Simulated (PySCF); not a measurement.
```xyz
11
charge 0, multiplicity 1
Al    0.2133    0.3314    0.3224
C     0.9605    0.3073   -1.4775
N     0.9900   -0.5658    1.6402
N    -1.2518    1.2632    0.6836
H     1.4832   -0.6296   -1.6890
H     1.6843    1.1166   -1.6156
H     0.1879    0.4344   -2.2408
H     0.6844   -0.5942    2.5986
H     1.8191   -1.1250    1.5280
H    -1.6961    1.3463    1.5826
H    -1.7596    1.7984   -0.0008
```

What structure does this define?

Formula CH₇AlN₂. The point group is Cs. Coordination: 1 Al trigonal planar; 1 C tetrahedral; 2 N trigonal planar.

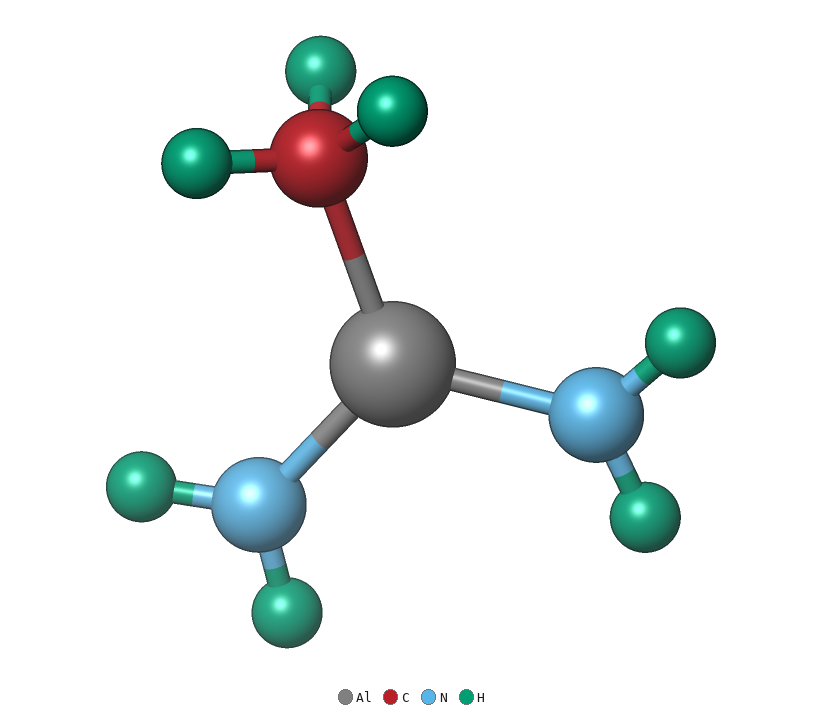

The picture comes from a calculation with PySCF.

Time and hardware: a run of the PBE0-D4/def2-TZVPP calculation behind this (11 atoms in its input) took 15 s of wall time on 4 threads of Arm Neoverse V1. The host was shared with other jobs, which can slow a run.
